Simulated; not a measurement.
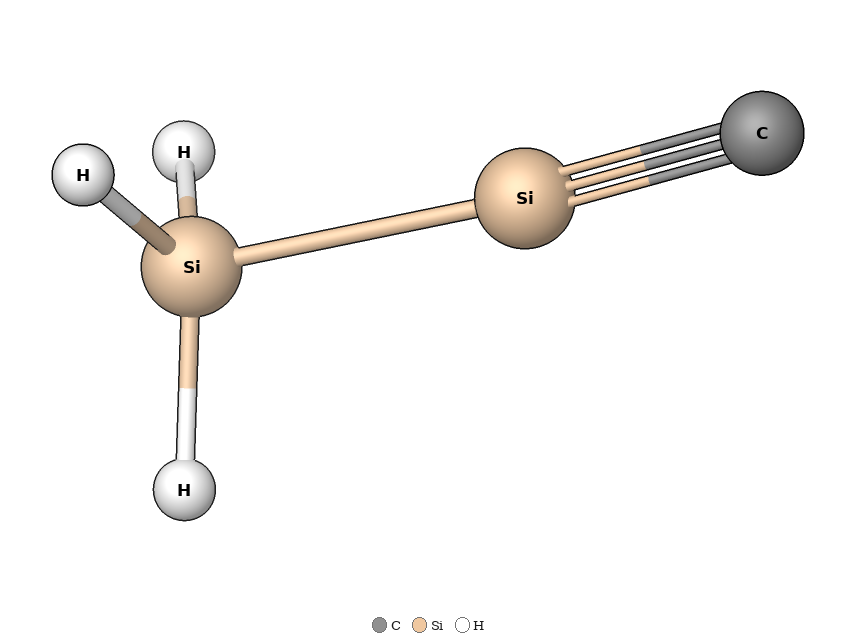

Charge +1, singlet. The geometry was computed by an optimisation with PBE0-D4/def2-TZVP. No frequency run is at hand to confirm it as a minimum. Level of theory: RKS PBE0-D4/def2-TZVPP.

Give the HOMO–LUMO gap at this level.

1.74 eV.

Give the HOMO energy (Kohn–Sham orbital) at this level.

−12.72 eV.

Run time: the PBE0-D4/def2-TZVPP run behind this (6 atoms in its input) took 7 s (wall time) on 2 threads of Arm Neoverse V2. The host was shared with other jobs. The program was a development build.
